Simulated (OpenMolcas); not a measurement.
**A workflow on SiH3 (silyl radical)**

Wanted: the energy (UHF/6-31G), then a single-point energy (CASSCF(3,3)/6-31G), then a single-point energy (CASPT2(3,3)/6-31G), then a single-point energy (SC-NEVPT2(3,3)/6-31G), then a single-point energy (MRCI(3,3)/6-31G) of SiH3 (silyl radical). 

Program for the calculation: OpenMolcas 26.06.

3 further runs of the same task are left out: 3 set aside as unsound or not needed.

### 1 Starting point

The species is SiH3 (4 atoms), meant as a doublet with charge 0. SMILES: `[SiH3]`. The Si1–H4 distance was set to 2.972 Å, away from the relaxed value. At this shape a bond of the SMILES string is far longer than usual.

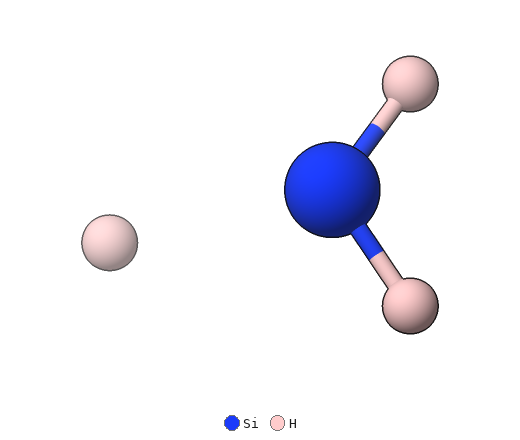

The structure, seen from a chosen angle (silicon blue, hydrogen pink).

### 2 The energy at UHF/6-31G (run 1)

The input, step1.input:

```
* H3Si Hartree-Fock

&gateway
 baslib = $CurrDir
 coord
 4
 angstrom
 Si       1.216458      -0.817057       0.691938
 H        1.481828      -0.124857       1.979868
 H        0.698638      -2.191807       0.916098
 H       -0.628890       0.763250      -1.019990
 basis = 6-31G
 group = NoSym

&seward

&scf
 uhf
 spin = 2
 scramble = 0.25
 prorbitals = 1 1
```

The basis set 6-31G is read from a file made from the Basis Set Exchange's data (not shown).

Command:

```console
$ export MOLCAS_MEM=1860
$ pymolcas step1.input > step1.log
```

The log of the run, cut to the lines that bear on the results:

```text
--- Start Module: gateway ---
[...]
--- Stop Module: gateway /rc=_RC_ALL_IS_WELL_ ---
--- Start Module: seward ---
[...]
      Basis functions           19
--- Stop Module: seward /rc=_RC_ALL_IS_WELL_ ---
--- Start Module: scf ---
[...]
       Convergence after  18 Iterations
[...]
::    Total SCF energy                               -290.4685907019
[...]
      Total spin, S                                     0.7336626090
[...]
      Total electronic charge=   17.000000
      Total            charge=   -0.000000
[...]
      Dipole Moment (debye):
      Origin of the operator (angstrom)=    1.1483   -0.7879    0.6854
                   X=  1.8880E-02               Y= -3.6729E-01               Z=  6.9975E-01           Total=  7.9051E-01
      Quadrupole Moment (debye*angstrom):
[...]
--- Stop Module: scf /rc=_RC_ALL_IS_WELL_ ---
[...]
```

Wall time 1.9 s (1 thread of Arm Neoverse V1, shared host); peak memory 0.37 GiB.

### 3 A single-point energy at CASSCF(3,3)/6-31G (run 2)

The input, step2.input:

```
>>> EXPORT MOLCAS_PRINT=2

&GATEWAY
 BasLib = $CurrDir
 Coord
 4
 angstrom
 Si       1.216458      -0.817057       0.691938
 H        1.481828      -0.124857       1.979868
 H        0.698638      -2.191807       0.916098
 H       -0.628890       0.763250      -1.019990
 Basis = 6-31G
 Group = NoSym

&SEWARD

&RASSCF
 FileOrb = $CurrDir/step1.UnaOrb
 Spin = 2
 Nactel = 3 0 0
 Inactive = 7
 Ras2 = 3
 OrbListing = Nothing
 OrbAppear = Compact
```

The basis set 6-31G is read from a file made from the Basis Set Exchange's data (not shown).

Command:

```console
$ export MOLCAS_MEM=1860
$ pymolcas step2.input > step2.log
```

The log of the run, cut to the lines that bear on the results:

```text
--- Start Module: gateway ---
[...]
--- Stop Module: gateway /rc=_RC_ALL_IS_WELL_ ---
--- Start Module: seward ---
[...]
      Basis functions           19
--- Stop Module: seward /rc=_RC_ALL_IS_WELL_ ---
--- Start Module: rasscf ---
[...]
      Number of active orbitals                  3
[...]
      Spin quantum number                      0.5
[...]
      Active orbitals                            3
[...]
      Number of CSFs                             8
[...]
      Number of root(s) required                 1
[...]
      Convergence after  9 iterations
[...]
      printout of CI-coefficients larger than  0.05 for root  1
      energy=    -290.478563
      conf/sym  111     Coeff  Weight
             1  2u0  -0.87282 0.76181
             2  u20   0.09658 0.00933
             3  20u   0.10219 0.01044
             4  udu  -0.07681 0.00590
             5  02u  -0.22677 0.05142
             7  u02  -0.20769 0.04314
[...]
      Natural orbitals and occupation numbers for root  1
      sym 1:   1.604742   1.007172   0.388086
      ************************************************************************************************************************
      *                                                    Final results                                                     *
[...]
::    RASSCF root number  1 Total energy:   -290.47856288
[...]
      Total electronic charge=   17.000000
      Total            charge=   -0.000000
[...]
      Dipole Moment (debye):
      Origin of the operator (angstrom)=    1.1483   -0.7879    0.6854
                   X=  4.0227E-01               Y= -3.0545E-01               Z=  2.9731E-01           Total=  5.8610E-01
      Quadrupole Moment (debye*angstrom):
[...]
--- Stop Module: rasscf /rc=_RC_ALL_IS_WELL_ ---
[...]
```

Wall time 1.8 s (1 thread of Arm Neoverse V1, shared host); peak memory 0.37 GiB.

### 4 A single-point energy at CASPT2(3,3)/6-31G (run 3)

The input, step3.input:

```
&gateway
baslib=$CurrDir
coord
4
angstrom
Si       1.216458      -0.817057       0.691938
H        1.481828      -0.124857       1.979868
H        0.698638      -2.191807       0.916098
H       -0.628890       0.763250      -1.019990
basis=6-31G
group=NoSym
&seward
&rasscf
fileorb=$CurrDir/step2.RasOrb
spin=2
nactel=3 0 0
inactive=7
ras2=3
orblisting=Nothing
orbappear=Compact
&caspt2
imaginary=0.1
frozen=5
```

The basis set 6-31G is read from a file made from the Basis Set Exchange's data (not shown).

Command:

```console
$ export MOLCAS_MEM=1860
$ pymolcas step3.input > step3.log
```

The log of the run, cut to the lines that bear on the results:

```text
--- Start Module: gateway ---
[...]
--- Stop Module: gateway /rc=_RC_ALL_IS_WELL_ ---
[...]
      Basis functions           19
[...]
--- Start Module: rasscf ---
[...]
      Number of active orbitals                  3
[...]
      Spin quantum number                      0.5
[...]
      Active orbitals                            3
[...]
      Number of CSFs                             8
[...]
      Number of root(s) required                 1
[...]
      Convergence after  4 iterations
[...]
      printout of CI-coefficients larger than  0.05 for root  1
      energy=    -290.478563
      conf/sym  111     Coeff  Weight
             1  2u0  -0.87282 0.76181
             2  u20   0.09658 0.00933
             3  20u   0.10219 0.01044
             4  udu  -0.07681 0.00590
             5  02u  -0.22677 0.05142
             7  u02  -0.20769 0.04314
[...]
      Natural orbitals and occupation numbers for root  1
      sym 1:   1.604743   1.007172   0.388084
      ************************************************************************************************************************
      *                                                    Final results                                                     *
[...]
::    RASSCF root number  1 Total energy:   -290.47856288
[...]
      Total electronic charge=   17.000000
      Total            charge=   -0.000000
[...]
      Dipole Moment (debye):
      Origin of the operator (angstrom)=    1.1483   -0.7879    0.6854
                   X=  4.0226E-01               Y= -3.0544E-01               Z=  2.9731E-01           Total=  5.8609E-01
      Quadrupole Moment (debye*angstrom):
[...]
--- Stop Module: rasscf /rc=_RC_ALL_IS_WELL_ ---
--- Start Module: caspt2 ---
[...]
 ###    WARNING: User changed nr of frozen orbitals.                         ###
 ###############################################################################
[...]
      E2 (Variational):          -0.0378002344
      Total energy:            -290.5163631098
[...]
      Reference weight:           0.97927
[...]
::    CASPT2 Root  1     Total energy:   -290.51636311
[...]
--- Stop Module: caspt2 /rc=_RC_ALL_IS_WELL_ ---
[...]
```

Run time: 1.8 s. Hardware: 1 thread of Arm Neoverse V1, shared host; peak memory 0.37 GiB.

### 5 A single-point energy at SC-NEVPT2(3,3)/6-31G (run 4)

The input, step4.inp:

```
* H3Si NEVPT2
>>> EXPORT MOLCAS_PRINT=2

&GATEWAY
 BASLIB = $CurrDir
 COORD
 4
 angstrom
 Si       1.216458      -0.817057       0.691938
 H        1.481828      -0.124857       1.979868
 H        0.698638      -2.191807       0.916098
 H       -0.628890       0.763250      -1.019990
 BASIS = 6-31G
 GROUP = NoSym

&SEWARD

&RASSCF
 FILEORB = $CurrDir/step2.RasOrb
 SPIN = 2
 NACTEL = 3 0 0
 INACTIVE = 7
 RAS2 = 3
 ORBLISTING = Nothing
 ORBAPPEAR = Compact

&CASPT2
 SC-NEVPT2
 FROZEN = 5
```

The basis set 6-31G is read from a file made from the Basis Set Exchange's data (not shown).

Command:

```console
$ export MOLCAS_MEM=1860
$ pymolcas step4.inp > step4.log
```

The log of the run, cut to the lines that bear on the results:

```text
--- Start Module: gateway ---
[...]
--- Stop Module: gateway /rc=_RC_ALL_IS_WELL_ ---
[...]
      Basis functions           19
[...]
--- Start Module: rasscf ---
[...]
      Number of active orbitals                  3
[...]
      Spin quantum number                      0.5
[...]
      Active orbitals                            3
[...]
      Number of CSFs                             8
[...]
      Number of root(s) required                 1
[...]
      Convergence after  4 iterations
[...]
      printout of CI-coefficients larger than  0.05 for root  1
      energy=    -290.478563
      conf/sym  111     Coeff  Weight
             1  2u0  -0.87282 0.76181
             2  u20   0.09658 0.00933
             3  20u   0.10219 0.01044
             4  udu  -0.07681 0.00590
             5  02u  -0.22677 0.05142
             7  u02  -0.20769 0.04314
[...]
      Natural orbitals and occupation numbers for root  1
      sym 1:   1.604743   1.007172   0.388084
      ************************************************************************************************************************
      *                                                    Final results                                                     *
[...]
::    RASSCF root number  1 Total energy:   -290.47856288
[...]
      Total electronic charge=   17.000000
      Total            charge=   -0.000000
[...]
      Dipole Moment (debye):
      Origin of the operator (angstrom)=    1.1483   -0.7879    0.6854
                   X=  4.0226E-01               Y= -3.0544E-01               Z=  2.9731E-01           Total=  5.8609E-01
      Quadrupole Moment (debye*angstrom):
[...]
--- Stop Module: rasscf /rc=_RC_ALL_IS_WELL_ ---
--- Start Module: caspt2 ---
[...]
 ###    WARNING: User changed nr of frozen orbitals.                         ###
 ###############################################################################
[...]
      E2 (Variational):          -0.0371602502
[...]
      E2 (Variational):          -0.0371119394
      Total energy:            -290.5156748148
[...]
      Reference weight:           0.97996
[...]
::    SC-NEVPT2 Root  1     Total energy:   -290.51567481
[...]
--- Stop Module: caspt2 /rc=_RC_ALL_IS_WELL_ ---
[...]
```

It took 1.7 s on 1 thread of Arm Neoverse V1, shared host; peak memory 0.37 GiB.

### 6 A single-point energy at MRCI(3,3)/6-31G (run 5)

The input, step5.input:

```
* H3Si MRCI

&GATEWAY
 BasLib=$CurrDir
 Coord
 4
 angstrom
 Si       1.216458      -0.817057       0.691938
 H        1.481828      -0.124857       1.979868
 H        0.698638      -2.191807       0.916098
 H       -0.628890       0.763250      -1.019990
 Basis=6-31G
 Group=NoSym

&SEWARD

&RASSCF
 FileOrb=$CurrDir/step2.RasOrb
 Spin=2
 Nactel=3 0 0
 Inactive=7
 Ras2=3
 OrbListing=Nothing
 OrbAppear=Compact

&MOTRA
 LumOrb
 Frozen=5

&GUGA
 Electrons=7
 Spin=2
 Inactive=2
 Active=3
 CIAll=1

&MRCI
 SDCI
```

The basis set 6-31G is read from a file made from the Basis Set Exchange's data (not shown).

Command:

```console
$ export MOLCAS_MEM=1860
$ pymolcas step5.input > step5.log
```

The log of the run, cut to the lines that bear on the results:

```text
--- Start Module: gateway ---
[...]
--- Stop Module: gateway /rc=_RC_ALL_IS_WELL_ ---
[...]
      Basis functions           19
[...]
      Number of active orbitals                  3
[...]
      Spin quantum number                      0.5
[...]
      Active orbitals                            3
[...]
      Number of CSFs                             8
[...]
      Number of root(s) required                 1
[...]
      Convergence after  4 iterations
[...]
      printout of CI-coefficients larger than  0.05 for root  1
      energy=    -290.478563
      conf/sym  111     Coeff  Weight
             1  2u0  -0.87282 0.76181
             2  u20   0.09658 0.00933
             3  20u   0.10219 0.01044
             4  udu  -0.07681 0.00590
             5  02u  -0.22677 0.05142
             7  u02  -0.20769 0.04314
[...]
      Natural orbitals and occupation numbers for root  1
      sym 1:   1.604743   1.007172   0.388084
      ************************************************************************************************************************
      *                                                    Final results                                                     *
[...]
::    RASSCF root number  1 Total energy:   -290.47856288
[...]
      Dipole Moment (debye):
      Origin of the operator (angstrom)=    1.1483   -0.7879    0.6854
                   X=  4.0226E-01               Y= -3.0544E-01               Z=  2.9731E-01           Total=  5.8609E-01
      Quadrupole Moment (debye*angstrom):
[...]
      *** WARNING: Default frozen orbitals is overwritten by user input.
      *** Default values:   2
[...]
--- Start Module: guga ---
[...]
--- Stop Module: guga /rc=_RC_ALL_IS_WELL_ ---
--- Start Module: mrci ---
[...]
       (But an ACPF correction will be computed)
       USE THE DEFAULT ACPF G-VALUE GFAC=  0.28571428571428570
[...]
                      CI ENERGY:  -290.53115933
[...]
                ACPF CORRECTION:    -0.00166650
[...]
      Total electronic charge=   17.000000
      Total            charge=   -0.000000
[...]
     ACPF CORRECTION:     -0.00166650
[...]
  CI State   1     Total energy:   -290.53115933     QDav:     -0.00236304     QACPF:     -0.00166650
[...]
--- Stop Module: mrci /rc=_RC_ALL_IS_WELL_ ---
[...]
```

Run time: 1.9 s. Hardware: 1 thread of Arm Neoverse V1, shared host; peak memory 0.37 GiB.

### 7 Summary of results

```
                                                   quantity          value
                             run 1, UHF/6-31G: total energy  -290.46859 Eh
                            run 1, UHF/6-31G: dipole moment         0.79 D
       run 1, UHF/6-31G: HOMO energy (highest over α and β)       -8.99 eV
        run 1, UHF/6-31G: LUMO energy (lowest over α and β)        0.52 eV
                                     run 1, UHF/6-31G: ⟨S²⟩          1.272
                     run 2, CASSCF(3,3)/6-31G: total energy  -290.47856 Eh
   run 2, CASSCF(3,3)/6-31G: dipole moment (CASSCF density)         0.59 D
                     run 3, CASPT2(3,3)/6-31G: total energy  -290.51636 Eh
   run 3, CASPT2(3,3)/6-31G: dipole moment (CASSCF density)         0.59 D
                  run 4, SC-NEVPT2(3,3)/6-31G: total energy  -290.51567 Eh
run 4, SC-NEVPT2(3,3)/6-31G: dipole moment (CASSCF density)         0.59 D
                       run 5, MRCI(3,3)/6-31G: total energy  -290.53116 Eh
     run 5, MRCI(3,3)/6-31G: dipole moment (CASSCF density)         0.59 D
```

In words: ⟨S²⟩ (run 1, UHF/6-31G) is 1.27 where a pure doublet has 0.75: the reference is spin-contaminated. Mulliken charges (run 1, UHF/6-31G) run from -0.20 on H2 to +0.41 on Si1; they depend strongly on the basis.
